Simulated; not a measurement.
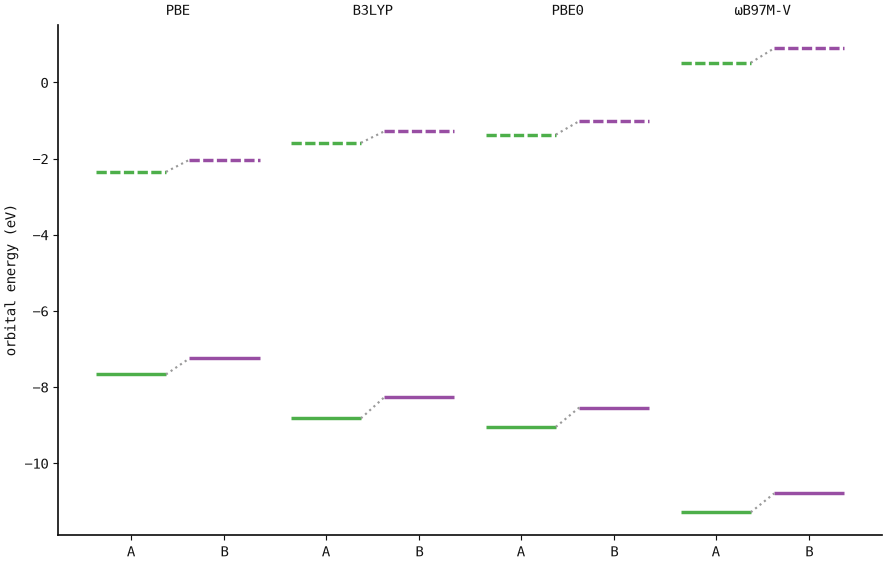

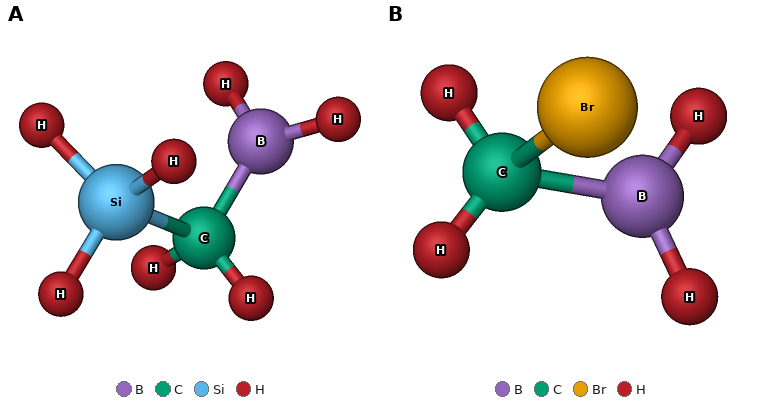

One change: A, CH₇BSi (SMILES BC[SiH3]), becomes B, CH₄BBr (SMILES BCBr). SiH₃ on C is replaced by Br. HOMO (solid) and LUMO (dashed) computed in def2-TZVPP at PBE0-D4/def2-TZVP geometries, both minima by their frequencies, gas phase. Empty levels above zero depend strongly on the basis.

Question: What does the change do to HOMO and LUMO?

Answer: PBE: the HOMO rises by 0.42 eV, the LUMO rises by 0.32 eV, and the separation goes from 5.32 to 5.22 eV. B3LYP: the HOMO rises by 0.55 eV, the LUMO rises by 0.30 eV, and the separation goes from 7.24 to 6.98 eV. PBE0: the HOMO rises by 0.51 eV, the LUMO rises by 0.36 eV, and the separation goes from 7.68 to 7.52 eV. ωB97M-V: the HOMO rises by 0.50 eV, the LUMO rises by 0.38 eV, and the separation goes from 11.81 to 11.69 eV.

Question: Do the functionals agree on the effect?

Answer: They agree on the direction for both levels; the HOMO shift lies between 0.42 and 0.55 eV and the LUMO shift between 0.30 and 0.38 eV, while the separations themselves differ by up to 6.5 eV between functionals.
